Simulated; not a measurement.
**AlClH4O2Si: density, localisation and related maps**

```xyz
9

Al   -0.1917   -0.2657    0.0965
Cl   -0.1082    0.4869    2.1739
O     1.2159   -0.8980   -0.6106
Si    2.5882   -1.5494   -1.4067
H     2.1686   -2.6941   -2.3011
H     3.2429   -0.4747   -2.2446
H     3.5766   -2.0575   -0.3821
O    -1.6767   -0.2009   -0.7767
H    -2.5809    0.1052   -0.5900
```

All numbers below come from an electronic-structure code, RKS BLYP/6-31G.

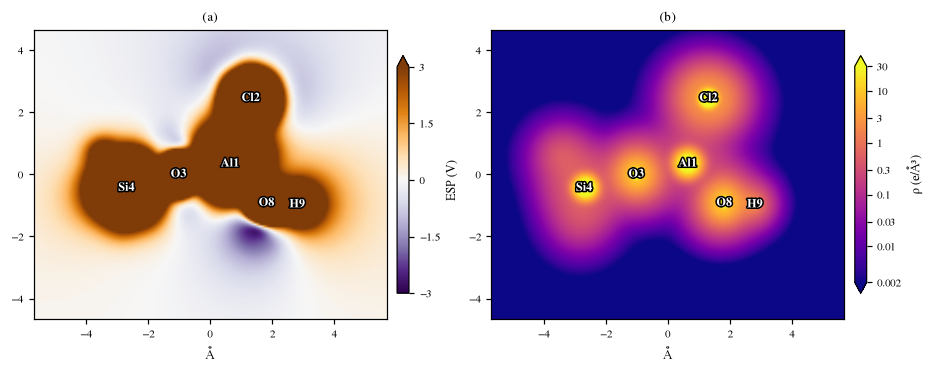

Figure 1. (a) molecular electrostatic potential; (b) total electron density on the plane of atoms O3, Al1 and O8.

Read the bonding off the picture.

Atoms in the plane: Al, Cl, O, Si and H. Al–O (1.70 Å): the density is about 0.71 e/Å³ at the midpoint. Si–O (1.72 Å): the density is about 0.8 e/Å³ at the midpoint. Al–Cl (2.21 Å): ρ at the midpoint is about 0.51 e/Å³. O–H (0.97 Å): ρ is about 3.4 e/Å³ halfway. In this plane, outside the dense part of the molecule, the potential is most negative (−2.5 V) near O8.

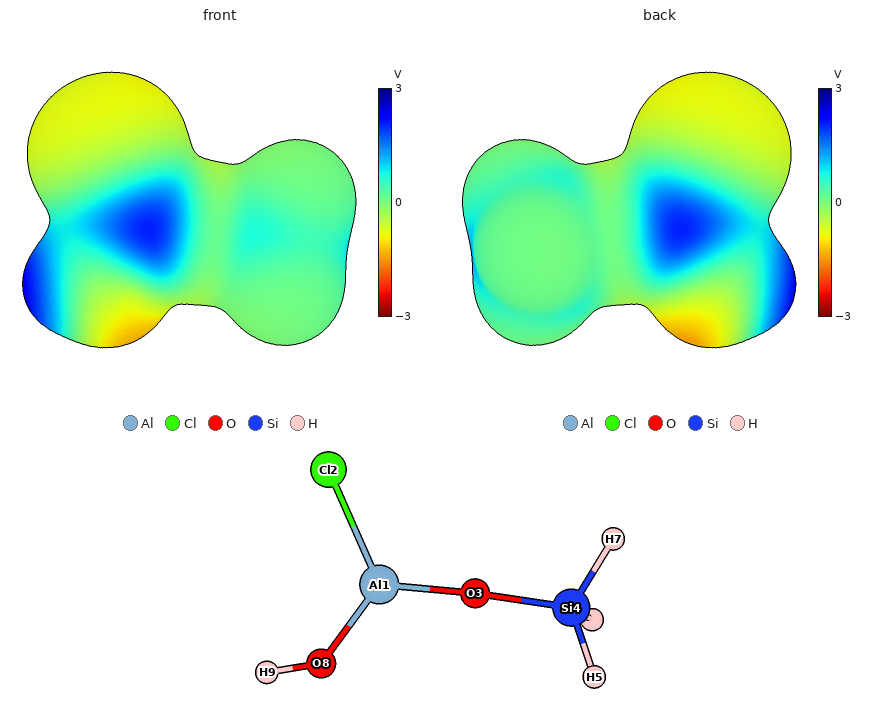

Figure 2. The molecular electrostatic potential painted on the density surface at 0.001 e/bohr³, seen from the front and from behind; red is negative and blue positive. The bare structure is drawn below in the same view.

Where is the surface potential most negative and most positive?

The most negative region (about −1.3 V) lies over O8, the most positive (about +2.2 V) over H9. O8 is a likely acceptor of a hydrogen bond.

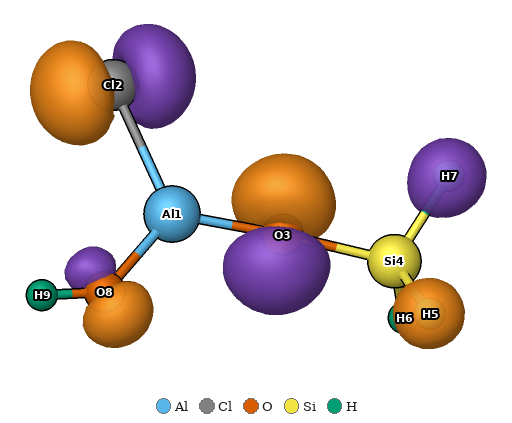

Figure 3. One frontier orbital at ±0.15 Å⁻³ᐟ² (orange and purple are the two phases), seen at a tilt.

Which orbital is it: HOMO or LUMO?

The HOMO, at −6.94 eV. By Hirshfeld shares it lies mainly on O3 (about 40 %), Cl2 (about 25 %), O8 (about 10 %) and H7 (about 5 %); largely a combination of lone pairs on O3, Cl2 and O8.

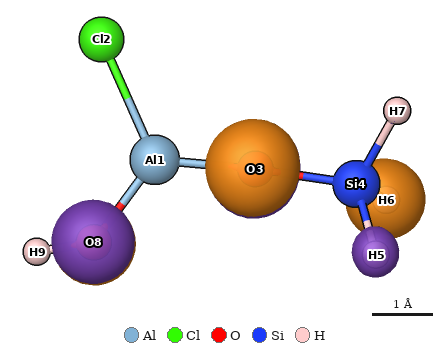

Figure 4. The HOMO−1 at ±0.15 Å⁻³ᐟ² (orange and purple are the two phases), seen across its widest extent.

Describe this orbital and give its energy.

By Hirshfeld shares it lies mainly on O3 (about 45 %), O8 (about 25 %) and H6 (about 10 %). Its energy is −7.05 eV.

Cost: the BLYP/6-31G relaxation behind this (9 atoms in its input) took 35 s on one thread of Arm Neoverse V2, with a peak memory of 0.16 GiB. Command: `dft run input.yaml --threads 1 --pin off --max-ram 2048MiB --backend cpu --events-out ev --progress --plain --runs-dir out`. The host was shared with other jobs. The program was a development build.
